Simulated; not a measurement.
CH5BSi2

The calculation's input:

```
crystal:
  periodic: [false, false, false]
  atoms:
    - {symbol: B, position_ang: [-0.055020, 0.858524, -0.398686]}
    - {symbol: Si, position_ang: [-0.140477, 2.522195, -1.179143]}
    - {symbol: C, position_ang: [-0.003298, -0.355963, 0.168846]}
    - {symbol: Si, position_ang: [0.097269, -1.996555, 0.934723]}
    - {symbol: H, position_ang: [-0.279358, 3.796268, -0.436712]}
    - {symbol: H, position_ang: [-0.082564, 2.774013, -2.637561]}
    - {symbol: H, position_ang: [-0.526360, -3.041141, 0.077636]}
    - {symbol: H, position_ang: [1.540372, -2.323446, 1.108430]}
    - {symbol: H, position_ang: [-0.560694, -2.034439, 2.268821]}
basis:
  gaussian: {orbitals: def2-TZVPP}
hamiltonian: {xc: pbe0, dispersion: d4}
output: {orbitals: {seedname: orbitals}}
```

Command:

```sh
dft run in.yaml --threads 2 --pin off --events-out ev --progress --plain --max-ram 4352MiB
```

Geometry: PBE0-D4/def2-TZVP.

These are results of an electronic-structure code, RKS PBE0-D4/def2-TZVPP, not measurements.

Question: What will maps of the electron density and electron localisation function show?

Answer: C–B (1.34 Å): ρ is about 2 e/Å³ halfway; the ELF peaks at about 0.90 between the atoms; localised, covalent bonding.
C–Si (1.81 Å): ρ at the midpoint is about 1 e/Å³; the ELF peaks at about 0.95 between the atoms: a covalent bond.
Si–B (1.84 Å): ρ at the midpoint is about 0.93 e/Å³; the ELF peaks at about 0.95 between the atoms (localised, covalent bonding).
Si–H (1.48 Å): ρ is about 0.82 e/Å³ halfway; the ELF climbs to about 1 towards the hydrogen, as it does in any bond to H.

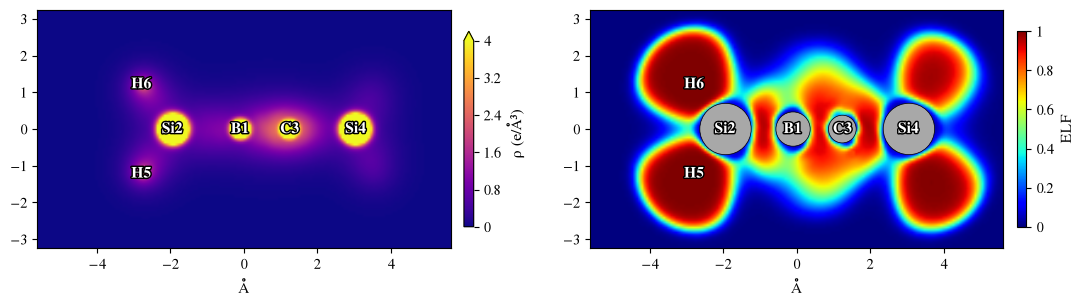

Computed electron density and electron localisation function on the plane of atoms B1, Si2 and H6, in this order. Grey discs cover the atomic cores in the ELF map. 

The PBE0-D4/def2-TZVPP run behind this (9 atoms in its input) needed 3 s of wall time on 2 threads of Arm Neoverse V2. The host was shared, so the time is rough. The program was a development build.
